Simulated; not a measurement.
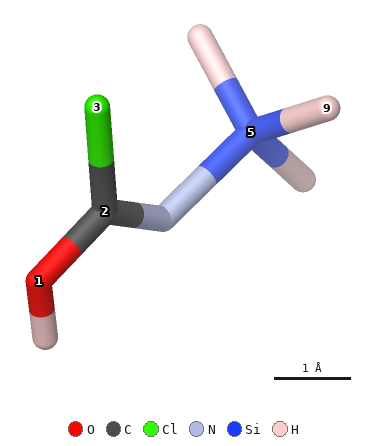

The structure as given in the input (stick view, seen at a tilt; atoms are numbered from 1 in the order of the input).

## Molecular dynamics of CH4ClNOSi

- system: CH4ClNOSi
- method: RKS PBE, rpa/6-31G*

The geometry comes from this level: PBE0-D4/def2-TZVP.

Input
```yaml
crystal:
  periodic: [false, false, false]
  atoms:
    - {symbol: O, position_ang: [-1.554230, 1.499770, 1.155896]}
    - {symbol: C, position_ang: [-0.568598, 0.685001, 0.788051]}
    - {symbol: Cl, position_ang: [0.501018, 0.456474, 2.153087]}
    - {symbol: N, position_ang: [-0.438901, 0.177557, -0.337911]}
    - {symbol: Si, position_ang: [0.806312, -0.888170, -0.904851]}
    - {symbol: H, position_ang: [-2.120763, 1.600125, 0.377302]}
    - {symbol: H, position_ang: [2.127217, -0.208242, -0.868663]}
    - {symbol: H, position_ang: [0.476029, -1.247905, -2.303295]}
    - {symbol: H, position_ang: [0.860413, -2.121011, -0.076716]}
basis:
  gaussian: {orbitals: "6-31G*"}
hamiltonian: {xc: {name: PBE}}
correlation: {method: rpa}
md: {timestep: 0.5 fs, n_steps: 30, ensemble: nvt_langevin, temperature: 700, initial_velocities: maxwell_boltzmann, friction: 0.01, seed: 336}
```

Command:
```bash
dft run in.yaml --threads 4 --pin off --events-out ev --progress --plain --max-ram 10444MiB
```

Output
```
Error: forces are implemented only for Hartree–Fock and Kohn–Sham states of molecules, for MP2, coupled cluster and FCI on these and for active spaces without a correction or with SC-NEVPT2: ask for no forces
```

Outcome

| quantity | value |
| --- | --- |
| outcome | refused by the program |
| hardware | 4 threads of Arm Neoverse V1, 23 GiB of memory available, shared host |

What went wrong

The program refused the input: “forces are implemented only for Hartree–Fock and Kohn–Sham states of molecules, for MP2, coupled cluster and FCI on these and for active spaces without a correction or with SC-NEVPT2: ask for no forces”

Cost: the run behind this (9 atoms in its input) lasted 0.05 s of wall time on 4 threads of Arm Neoverse V1. The machine was shared, so the time is rough. The program was a development build.
